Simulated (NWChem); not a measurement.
**Run report: SiH$_{3}$F, single-point calculation**

The run: single-point calculation of SiH$_{3}$F. Method and program: MP2/def2-SVPD, RHF (NWChem 7.3.0).

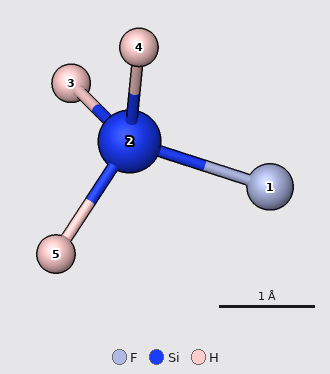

Figure 1. The structure as given in the input (ball-and-stick view, seen at a tilt; atoms are numbered from 1 in the order of the input). Bond lengths as drawn: F–Si 1.60 Å and H–Si 1.48 Å.

**Input file**
```
start fh3si
title "FH3Si mp2"
memory stack 880 mb heap 220 mb global 1100 mb
charge 0
geometry units angstroms noautosym nocenter noautoz
   F        4.081370      -0.876220      -0.163440
   Si       3.790820       0.605580      -0.692260
   H        5.041740       1.146380      -1.273940
   H        3.350300       1.432070       0.455860
   H        2.726730       0.533050      -1.720730
end
basis spherical bse
   * library def2-SVPD
end
scf
   thresh 1e-08
   maxiter 80
   print low
end
mp2
   freeze core 6
   tight
end
task mp2 energy
```

Machine: 1 thread of AMD EPYC (Zen 5), 24 GiB of memory available, shared host.

Command:
```bash
nwchem fh3si.nw > fh3si.out
```

**Log**
```
Northwest Computational Chemistry Package (NWChem) 7.3.0
             --------------------------------------------------------

           Job information
           ---------------

    nwchem branch   = 7.3.0
    use scalapack   = T
    input           = fh3si.nw
    prefix          = fh3si.
    data base       = ./fh3si.db
    status          = startup
    nproc           =        1

           Memory information
           ------------------

    heap     =     28835838 doubles =      220.0 Mbytes
    stack    =    115343355 doubles =      880.0 Mbytes
    global   =    144179200 doubles =     1100.0 Mbytes (distinct from heap & stack)
    total    =    288358393 doubles =     2200.0 Mbytes
    verify   = yes
    hardfail = no

           Directory information
           ---------------------

  0 permanent = .
  0 scratch   = .

                                NWChem Input Module
                                -------------------

                                     FH3Si mp2
                                     ---------

 Scaling coordinates for geometry "geometry" by  1.889725989
 (inverse scale =  0.529177249)

                             Geometry "geometry" -> ""
                             -------------------------

 Output coordinates in angstroms (scale by  1.889725989 to convert to a.u.)

  No.       Tag          Charge          X              Y              Z
 ---- ---------------- ---------- -------------- -------------- --------------
    1 F                    9.0000     4.08137000    -0.87622000    -0.16344000
    2 Si                  14.0000     3.79082000     0.60558000    -0.69226000
    3 H                    1.0000     5.04174000     1.14638000    -1.27394000
    4 H                    1.0000     3.35030000     1.43207000     0.45586000
    5 H                    1.0000     2.72673000     0.53305000    -1.72073000

      Atomic Mass
      -----------

      F                 18.998400
      Si                27.976930
      H                  1.007825

 Effective nuclear repulsion energy (a.u.)      63.0428311586

            Nuclear Dipole moment (a.u.)
            ----------------------------
        X                 Y               Z
 ---------------- ---------------- ----------------
   190.7160222605     6.9988647603   -25.8919105572

            XYZ format geometry
            -------------------
     5
 geometry
 F                     4.08137000    -0.87622000    -0.16344000
 Si                    3.79082000     0.60558000    -0.69226000
 H                     5.04174000     1.14638000    -1.27394000
 H                     3.35030000     1.43207000     0.45586000
 H                     2.72673000     0.53305000    -1.72073000

 ==============================================================================
                                internuclear distances
 ------------------------------------------------------------------------------
       center one      |      center two      | atomic units |  angstroms
 ------------------------------------------------------------------------------
    2 Si               |   1 F                |     3.02344  |     1.59994
    3 H                |   2 Si               |     2.80012  |     1.48176
    4 H                |   2 Si               |     2.79994  |     1.48166
    5 H                |   2 Si               |     2.79992  |     1.48165
 ------------------------------------------------------------------------------
                         number of included internuclear distances:          4
 ==============================================================================

 ==============================================================================
                                 internuclear angles
 ------------------------------------------------------------------------------
        center 1       |       center 2       |       center 3       |  degrees
 ------------------------------------------------------------------------------
    1 F                |   2 Si               |   3 H                |   108.33
    1 F                |   2 Si               |   4 H                |   108.33
    1 F                |   2 Si               |   5 H                |   108.33
    3 H                |   2 Si               |   4 H                |   110.59
    3 H                |   2 Si               |   5 H                |   110.59
    4 H                |   2 Si               |   5 H                |   110.59
 ------------------------------------------------------------------------------
                            number of included internuclear angles:          6
 ==============================================================================

 Summary of "ao basis" -> "" (spherical)
 ------------------------------------------------------------------------------
       Tag                 Description            Shells   Functions and Types
 ---------------- ------------------------------  ------  ---------------------
 *                         def2-SVPD                  on all atoms

                      Basis "ao basis" -> "ao basis" (spherical)
                      -----
  [basis functions not shown]

 Summary of "ao basis" -> "ao basis" (spherical)
 ------------------------------------------------------------------------------
       Tag                 Description            Shells   Functions and Types
 ---------------- ------------------------------  ------  ---------------------
 F                         def2-SVPD                 9       23   4s3p2d
 Si                        def2-SVPD                10       24   5s3p2d
 H                         def2-SVPD                 4        8   2s2p

                                 NWChem SCF Module
                                 -----------------

                                     FH3Si mp2

  ao basis        = "ao basis"
  functions       =    71
  atoms           =     5
  closed shells   =    13
  open shells     =     0
  charge          =   0.00
  wavefunction    = RHF
  input vectors   = atomic
  output vectors  = ./fh3si.movecs
  use symmetry    = F
  symmetry adapt  = F

 Forming initial guess at       0.0s

 Starting SCF solution at       0.1s

       Final RHF  results
       ------------------

         Total SCF energy =   -390.001846536677
      One-electron energy =   -667.173652405075
      Two-electron energy =    214.128974709752
 Nuclear repulsion energy =     63.042831158646

        Time for solution =      2.4s

                   NWChem MP2 Semi-direct Energy/Gradient Module
                   ---------------------------------------------

                                     FH3Si mp2

  Basis functions       =     71
  Molecular orbitals    =     71
  Frozen core           =      6
  Frozen virtuals       =      0
  Active alpha occupied =      7
  Active beta occupied  =      7
  Active alpha virtual  =     58
  Active beta virtual   =     58
  Use MO symmetry       = F
  Use skeleton AO sym   = F

  AO/Fock/Back tols     =   1.0D-11  1.0D-11  1.0D-11

 GA uses MA = F    GA memory limited = T

 Available:
  local mem=  1.26D+08
 global mem=  1.44D+08
 local disk=  0.00D+00
   1 passes of   7:        3145728                      20636                   3535619.
   1 passes of   7: M    126153786           G      144169118           F     123008058.

 Semi-direct pass number   1 of   1  for RHF alpha+beta  at        2.5s
 Done moints_semi at        2.8s
 Done maket at        2.9s
 Done multipass loop at        2.9s

          -------------------------------------------
          SCF energy                -390.001846536677
          Correlation energy          -0.306155770630
          Singlet pairs               -0.202596139542
          Triplet pairs               -0.103559631089
          Total MP2 energy          -390.308002307308
          -------------------------------------------

          ---------------------------------------------------
                    Spin Component Scaled (SCS) MP2
          Same spin pairs                     -0.069039754059
          Same spin scaling factor             0.333333333333
          Opposite spin pairs                 -0.237116016571
          Opposite spin scaling fact.          1.200000000000
          SCS-MP2 correlation energy          -0.307552471238
          Total SCS-MP2 energy              -390.309399007916
          ---------------------------------------------------

 -----------------------
 Task  times  cpu:        2.8s     wall:        2.8s
 Total times  cpu:        2.9s     wall:        2.9s
```

**Summary**

```csv
quantity,value
outcome,converged
total energy,−390.308002 hartree
SCF energy,−390.001847 hartree
correlation energy,−0.306156 hartree
basis functions,71
wall time,3.6 s
peak memory,0.14 GiB
```
